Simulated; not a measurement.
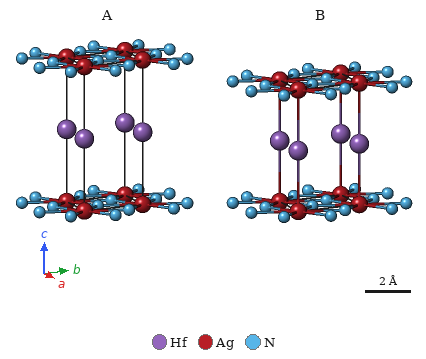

Two geometries of crystalline HfAgN2 (a generated structure, set up in P6/mmm) (coarse preliminary run), drawn at one scale. One is the start of a relaxation, the other its converged end. A ball-and-stick model of the cell of the calculation, seen slightly off an axis.

The calculation used DFT PBE, scalar-relativistic, plane waves, PAW. (plane-wave cutoff 420 eV; k-point mesh 6 × 6 × 4; occupations gaussian; smearing width 0.1 eV; no spin polarisation; cell and atoms relaxed; force threshold 0.04 eV/Å; at most 70 steps)

Which geometry has the lower energy?

Answer. Structure B is the relaxed one. The atoms keep their places relative to the cell (all moves are under 0.005 Å). Cell: a = b 3.563 → 3.736 Å (+4.9 %), c 6.524 → 5.490 Å (−15.9 %). Volume −7.5 %. Among the contacts that change: Ag–Hf 3.262 → 2.745 Å, Ag–N 2.057 → 2.157 Å. The space group stays P6/mmm (No. 191). Over 5 accepted moves (6 points after the start) the energy falls by 0.554 eV per cell of the calculation. All forces vanish by symmetry, so only the cell relaxes. Pressure: 3.81 GPa at the start and 0.07 GPa at the end. At 1 point the geometry stayed and the basis and grid were re-selected for the new cell (energy shift of 3.1 meV per cell of the calculation at most each time). Cost: 21 s on 1 thread of Arm Neoverse V2, with other jobs on the host, peak memory 0.38 GiB.
